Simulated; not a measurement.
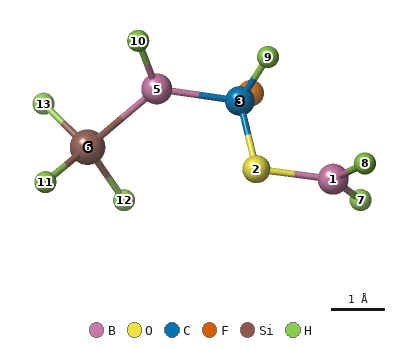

Starting structure of CH$_{7}$B$_{2}$FOSi. A ball-and-stick model, seen at a tilt.

The run was meant to prepare an end point of a later path (hydrogen shift) calculation, from a guessed geometry; whether the relaxed structure still is that end point isn't judged here.

These are results of an electronic-structure code, RKS PBE-D4/STO-3G, not measurements.

The input:
```yaml
crystal:
  periodic: [false, false, false]
  atoms:
    - { symbol: B, position_ang: [-1.9352, -1.7068, 0.4755] }
    - { symbol: O, position_ang: [-1.0261, -0.7849, -0.2239] }
    - { symbol: C, position_ang: [-0.5643, 0.1718, 0.68] }
    - { symbol: F, position_ang: [0.3488, -0.4247, 1.6433] }
    - { symbol: B, position_ang: [0.3453, 1.2288, -0.1152] }
    - { symbol: Si, position_ang: [1.9227, 0.7018, -1.0883] }
    - { symbol: H, position_ang: [-1.5844, -2.6563, 0.9814] }
    - { symbol: H, position_ang: [-3.0941, -1.3697, 0.4696] }
    - { symbol: H, position_ang: [-1.3513, 0.7493, 1.2371] }
    - { symbol: H, position_ang: [0.04, 2.3785, -0.0598] }
    - { symbol: H, position_ang: [1.7456, 1.0347, -2.4845] }
    - { symbol: H, position_ang: [2.1196, -0.7599, -0.9392] }
    - { symbol: H, position_ang: [3.0539, 1.4026, -0.5613] }
basis:
  gaussian: { orbitals: STO-3G }
hamiltonian:
  xc: pbe
  dispersion: d4
relax:
  f_tol: 0.02
  max_steps: 50
output:
  orbitals: {}
```

Command:
```bash
dft run input.yaml --threads 1 --pin off --max-ram 2048MiB --backend cpu --events-out ev --progress --plain --runs-dir out
```

Predict the outcome.

Over 18 accepted moves (20 points after the start) the energy falls by 256.1 kJ/mol. Largest force component: 3.7 eV/Å at the start, 0.017 eV/Å at the end. The line search rejected the trial steps at points 9, 19 of the run, counted from 0. The forces were under the threshold at step 13 (counted from 0), but the run went on from there. The atom that moves furthest after the best rigid fit is F4 (1.01 Å). By element the largest moves are F 1.01 Å, H 0.92 Å, O 0.76 Å, B 0.26 Å, C 0.21 Å, Si 0.11 Å. Near-neighbour distances that change, for instance: F4–B5 2.414 → 1.611 Å, B1–O2 1.472 → 1.372 Å, C3–F4 1.455 → 1.535 Å, O2–C3 1.395 → 1.451 Å. Among the angles between lasting bonds that change: F4–C3–B5 104.0° → 62.1°, B5–C3–H9 107.7° → 125.5°, O2–C3–B5 108.6° → 121.3°. Among other motions, torsion angles change about B1–O2 by about 90°. The run took 93 s on 1 thread of Intel(R) Xeon(R) Platinum 8259CL CPU @ 2.50GHz (Skylake/Cascade Lake), with other jobs on the host, peak memory 0.22 GiB.

Step by step:

| step | E − E(0), kJ/mol | largest force component, eV/Å | note |
| --- | --- | --- | --- |
| 0 | 0.00 | 3.7294 |  |
| 1 | -46.40 | 1.7279 |  |
| 2 | -82.35 | 1.4006 |  |
| 3 | -120.00 | 1.4889 |  |
| 4 | -168.34 | 1.4490 |  |
| 5 | -222.25 | 1.8494 |  |
| 6 | -247.14 | 1.3495 |  |
| 7 | -248.11 | 0.7130 |  |
| 8 | -254.80 | 0.3490 |  |
| 9 | -252.93 | 0.4845 | rejected |
| 10 | -255.80 | 0.0696 |  |
| 11 | -255.89 | 0.0872 |  |
| 12 | -255.95 | 0.0358 |  |
| 13 | -255.98 | 0.0182 |  |
| 14 | -256.01 | 0.0200 |  |
| 15 | -256.04 | 0.0261 |  |
| 16 | -256.06 | 0.0327 |  |
| 17 | -256.08 | 0.0402 |  |
| 18 | -256.08 | 0.0504 |  |
| 19 | -256.08 | 0.0476 | rejected |
| 20 | -256.10 | 0.0167 |  |

Final geometry:

```xyz
13

B    -1.8993   -1.7998    0.4014
O    -0.7000   -1.1337    0.3614
C    -0.7280    0.2946    0.6182
F     0.4204    0.5860    1.5940
B     0.4428    1.2446    0.1234
Si    1.8845    0.6058   -1.0561
H    -1.8413   -2.9511    0.1489
H    -2.9101   -1.2456    0.6678
H    -1.6805    0.6339    1.1112
H     0.2245    2.3994    0.2258
H     1.5042    0.8174   -2.4468
H     2.1722   -0.8134   -0.8975
H     3.1311    1.3271   -0.8372
```

After the run, drawn alike:

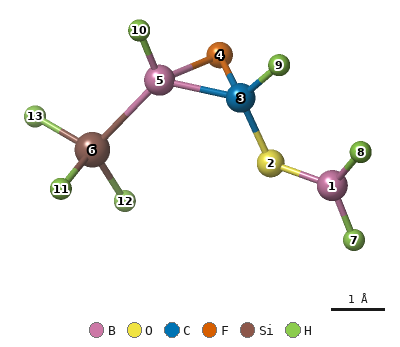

Limits of the set-up: STO-3G is a minimal basis, so the numbers are rough.
